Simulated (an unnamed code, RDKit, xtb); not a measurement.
# C6H6O: which of the isomers drawn lies lowest?, part 2 of 2

Which of a sample of isomers of C6H6O is the most stable in the gas at 298.15 K, and what are its properties? The sample is small against all isomers, and the most stable one of this formula need not be in it.

xtb, the unnamed code and PySCF; isolated molecules.

### 10 c948b at MP2/def2-TZVPP

input.yaml

```yaml
crystal:
  periodic: [false, false, false]
  atoms:
    - symbol: C
      position_ang: [-2.432488, 3.307818, 0.645372]
    - symbol: C
      position_ang: [-1.994746, 2.202031, 0.940230]
    - symbol: C
      position_ang: [-1.535246, 0.868257, 1.343906]
    - symbol: C
      position_ang: [-0.290476, 0.356729, 0.730397]
    - symbol: C
      position_ang: [0.453187, 1.034911, -0.175103]
    - symbol: C
      position_ang: [1.710623, 0.541115, -0.806924]
    - symbol: O
      position_ang: [-2.178218, 0.214968, 2.165503]
    - symbol: H
      position_ang: [-2.830527, 4.282130, 0.394685]
    - symbol: H
      position_ang: [-0.004297, -0.650545, 1.077129]
    - symbol: H
      position_ang: [0.103059, 2.040570, -0.474951]
    - symbol: H
      position_ang: [1.610685, 0.516444, -1.913870]
    - symbol: H
      position_ang: [1.989759, -0.470751, -0.455036]
    - symbol: H
      position_ang: [2.554050, 1.234286, -0.596917]
basis:
  gaussian:
    orbitals: def2-TZVPP
correlation:
  method: mp2
  frozen_orbitals: {O: 1, C: 1, H: 0}
```

Launch:

```bash
$ dft run input.yaml --threads 2 --pin off --max-ram 5220MiB --events-out events.jsonl --progress --plain --runs-dir runs
```

The program printed:

```text
Warning: RAYON_NUM_THREADS=2 ignored (pool sized by the plan → 2); use --threads N
Functional definition: HF
  name "HF"
  exchange = exact_x
  correlation = 0
1826 factors; integrals over basis functions are off by at most 1.1e-3 eV
mean field evaluation 1: about -8309.7375 eV, gradient 4.5e1 eV
mean field evaluation 2: about -8310.1478 eV, gradient 4.5e1 eV
mean field evaluation 4: about -8315.2013 eV, gradient 7.2e0 eV
mean field evaluation 8: about -8315.3637 eV, gradient 7.3e-1 eV
mean field evaluation 16: about -8315.3674 eV, gradient 6.0e-6 eV
mean field -8315.36735590 eV, -305.5841139708 hartree, gradient 6.0e-6 eV, S^2 0.000000; 0 other end points of the search recorded, 0 dependent functions left out; unrestricted orbitals would lower it
7 core orbitals not correlated: weight in the atoms' cores, before any rotation towards them, 1.000 or more for the frozen orbitals, at most 0.000 for the correlated occupied ones
reference -8315.36735590 eV, -305.5841139708 hartree; 18, 18 occupied and 276, 276 virtual orbitals, 1826 factors
second order -31.99208093 eV of doubles, -0.00000000 eV of singles
Total energy: -8347.35943682 eV, -306.7598012598 hartree
```

Run time: 6.6 s. Hardware: 2 threads of Intel Xeon 6975P-C (Granite Rapids), shared host; peak memory 0.88 GiB.

### 11 c637a at CCSD(T)/def2-SVP

input.yaml

```yaml
crystal:
  periodic: [false, false, false]
  atoms:
    - symbol: C
      position_ang: [-3.506416, 3.211236, 2.125392]
    - symbol: C
      position_ang: [-2.681375, 2.609577, 1.447862]
    - symbol: C
      position_ang: [-1.712461, 1.859251, 0.643552]
    - symbol: C
      position_ang: [-0.619478, 2.684723, 0.071282]
    - symbol: C
      position_ang: [0.402641, 2.235784, -0.704448]
    - symbol: C
      position_ang: [0.669442, 0.840165, -1.158893]
    - symbol: O
      position_ang: [-1.851507, 0.642876, 0.493914]
    - symbol: H
      position_ang: [-4.241937, 3.729875, 2.725984]
    - symbol: H
      position_ang: [-0.665638, 3.758545, 0.314580]
    - symbol: H
      position_ang: [1.128905, 2.999175, -1.041444]
    - symbol: H
      position_ang: [-0.089880, 0.131157, -0.788460]
    - symbol: H
      position_ang: [0.704911, 0.804974, -2.269940]
    - symbol: H
      position_ang: [1.679190, 0.519190, -0.820865]
basis:
  gaussian:
    orbitals: def2-SVP
total_charge: 0
correlation:
  method: ccsd_t
  frozen_orbitals: {O: 1, C: 1, H: 0}
```

Launch:

```bash
$ dft run input.yaml --threads 2 --pin off --max-ram 5220MiB --events-out events.jsonl --progress --plain --runs-dir runs
```

The program printed (excerpt; [...] marks lines left out):

```text
Warning: RAYON_NUM_THREADS=2 ignored (pool sized by the plan → 2); use --threads N
[... 2 set-up lines as earlier in the session ...]
[...]
1316 factors; integrals over basis functions are off by at most 1.2e-3 eV
[...]
mean field -8305.82488918 eV, -305.2334347870 hartree, gradient 2.0e-6 eV, S^2 0.000000; 0 other end points of the search recorded, 0 dependent functions left out; unrestricted orbitals would lower it
7 core orbitals not correlated: weight in the atoms' cores, before any rotation towards them, 1.000 or more for the frozen orbitals, at most 0.000 for the correlated occupied ones
reference -8305.82488918 eV, -305.2334347870 hartree; 18, 18 occupied and 103, 103 virtual orbitals, 1316 factors
second order -26.24698217 eV of doubles, -0.00000000 eV of singles
cycle   1  -26.42718436 eV  change   -1.8e-1 eV  update   1.4e-1
[...]
cycle  10  -27.50345737 eV  change    1.5e-5 eV  update   3.0e-5
perturbative correction -1.13761863 eV, -0.0418067135 hartree
Total energy: -8334.46596517 eV, -306.2859749162 hartree
```

Wall time 9 s (2 threads of Intel Xeon 6975P-C (Granite Rapids), shared host); peak memory 0.95 GiB.

For c948b, c637a, c501a, c467a, c985a the log finds that unrestricted Hartree-Fock orbitals lie lower, a sign to watch the closed-shell reference there.

### 12 Putting it together

Energies in kcal/mol from c948b; G adds the thermal terms to the CCSD(T)/def2-SVP + MP2/def2-TZVPP - MP2/def2-SVP energy. The columns left of the relaxed level are at the tight-binding geometries.

```
label          SMILES     spin  GFN2-xTB  HF/STO-3G  r2SCAN-D4/def2-SVP  PBE-D3(BJ)/def2-SVP  HF/def2-SVP  MP2/def2-SVP  CCSD(T)/def2-SVP + MP2/def2-TZVPP - MP2/def2-SVP    G  share at equilibrium     T1
c948b  C#CC(=O)/C=C/C  singlet       0.0        0.0                 0.0                  0.0          0.0           0.0                                               0.0  0.0                98.8 %  0.015
c637a  C#CC(=O)/C=C\C  singlet       1.2        1.6                 2.0                  1.5          2.5           2.3                                               3.1  2.6                 1.2 %  0.016
c501a    C#CC(=O)CC=C  singlet       6.0        6.3                 8.3                  7.6          4.8           5.7                                               5.5  5.3               < 0.1 %  0.015
c467a  C#C/C(O)=C\C=C  singlet       5.5       17.5                 9.5                  9.2         13.3          11.9                                               9.1  9.5               < 0.1 %  0.013
c985a  C#C/C(O)=C/C=C  singlet       6.3       18.7                 9.8                  9.4         14.0          12.4                                               9.6  9.8               < 0.1 %  0.013
```

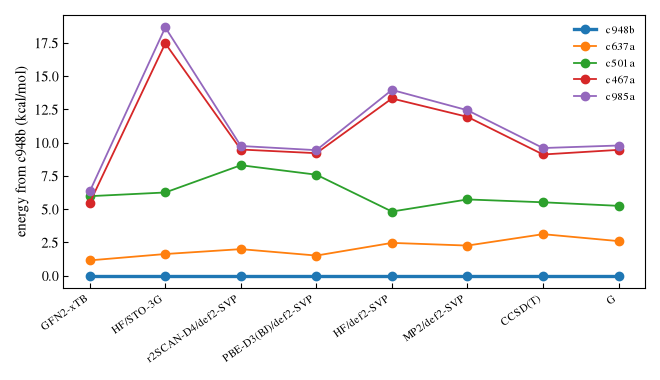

The finalists at each level, measured from c948b.

Lowest found: c948b, `C#CC(=O)/C=C/C`, a singlet. Bond lengths: C1–C2 1.225 Å, C2–C3 1.467 Å, C3–C4 1.479 Å, C4–C5 1.354 Å, C5–C6 1.491 Å, C3–O7 1.231 Å, C1–H8 1.082 Å, C4–H9 1.103 Å, C5–H10 1.106 Å, C6–H11 1.112 Å, C6–H12 1.107 Å, C6–H13 1.112 Å. Some angles: C1–C2–C3 176.8°, C2–C3–C4 117.6°, C2–C3–O7 120.2°, C4–C3–O7 122.2°, C3–C4–C5 124.5°, C4–C5–C6 125.5°, C2–C1–H8 179.2°, C3–C4–H9 113.8°, C5–C4–H9 121.7°, C4–C5–H10 117.6°.

```xyz
13

C    -2.4325    3.3078    0.6454
C    -1.9947    2.2020    0.9402
C    -1.5352    0.8683    1.3439
C    -0.2905    0.3567    0.7304
C     0.4532    1.0349   -0.1751
C     1.7106    0.5411   -0.8069
O    -2.1782    0.2150    2.1655
H    -2.8305    4.2821    0.3947
H    -0.0043   -0.6505    1.0771
H     0.1031    2.0406   -0.4750
H     1.6107    0.5164   -1.9139
H     1.9898   -0.4708   -0.4550
H     2.5541    1.2343   -0.5969
```

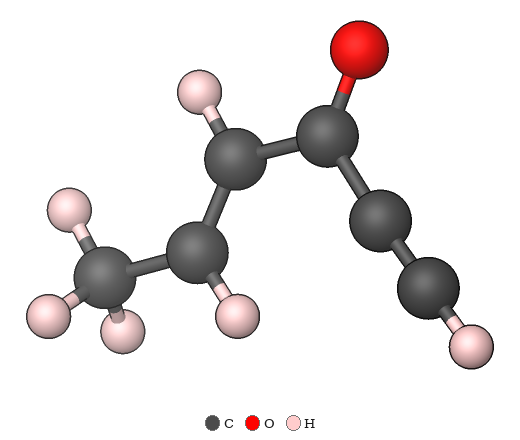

The lowest structure found, seen from a chosen angle (carbon dark grey, oxygen red, hydrogen pink).

### 13 Summary of results

This closing draws on all 2 parts.

```
                                 quantity                                                                                                                value
                   lowest structure found                                                                                              C#CC(=O)/C=C/C, singlet
                            next finalist                                                                    C#CC(=O)/C=C\C, singlet, 2.6 kcal/mol higher in G
share at equilibrium, among the finalists                                                                                                               98.8 %
                                   funnel  9 starts, 9 minima at GFN2-xTB from these starts (10 with those found later), 9 screening runs, 5 relaxed, 5 ranked
```

In words: `C#CC(=O)/C=C/C` comes out lowest. The next finalist is drawn with the same bonds. GFN2-xTB, HF/STO-3G, r2SCAN-D4/def2-SVP, PBE-D3(BJ)/def2-SVP, HF/def2-SVP and MP2/def2-SVP already put its bonding pattern lowest among the structures in one piece. One minimum inside the window was never screened. The search is not exhaustive (a finite list of starts, one conformer a finalist), so a lower isomer can't be ruled out. Only 5 drawn patterns were tried, so whole families of isomers are missing, and the result ranks this sample alone.
